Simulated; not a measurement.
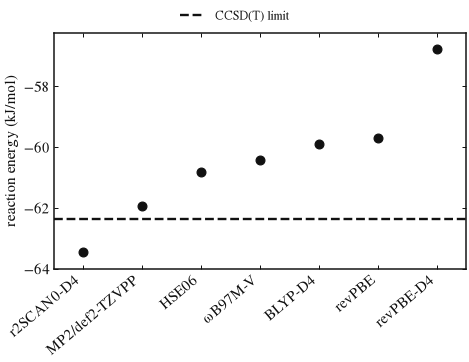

Electronic reaction energy of PNH₄SO (NP(O)S) + CH₄F₂Si (FC[SiH2]F) → PH₃SO (OPS) + CH₅F₂NSi (N[SiH](F)CF) (SMILES in brackets) at several levels (functionals in def2-TZVPP unless a basis is named), isolated molecules at PBE0-D4 triple-zeta geometries, minima by their frequencies, no zero-point or thermal terms. The line is frozen-core CCSD(T) at the basis limit (MP2 extrapolated from triple and quadruple zeta, plus CCSD(T) less MP2 in a smaller set). No dispersion term is added to HSE06 and revPBE. The distance of MP2/def2-TZVPP to the limit includes basis error.

What do zero-point energy and temperature add?

Answer. Zero-point change 3.4 kJ/mol; at 298.15 K and 1 bar the CCSD(T) limit plus thermal terms gives an enthalpy of reaction of −59.3 and a free energy of −58.8 kJ/mol (harmonic PBE0-D4 modes, ideal gas).

What range do the values span, the line included?

Answer. From −63.5 kJ/mol (r2SCAN0-D4) to −56.8 kJ/mol (revPBE-D4).

Note: one conformer of each flexible molecule.
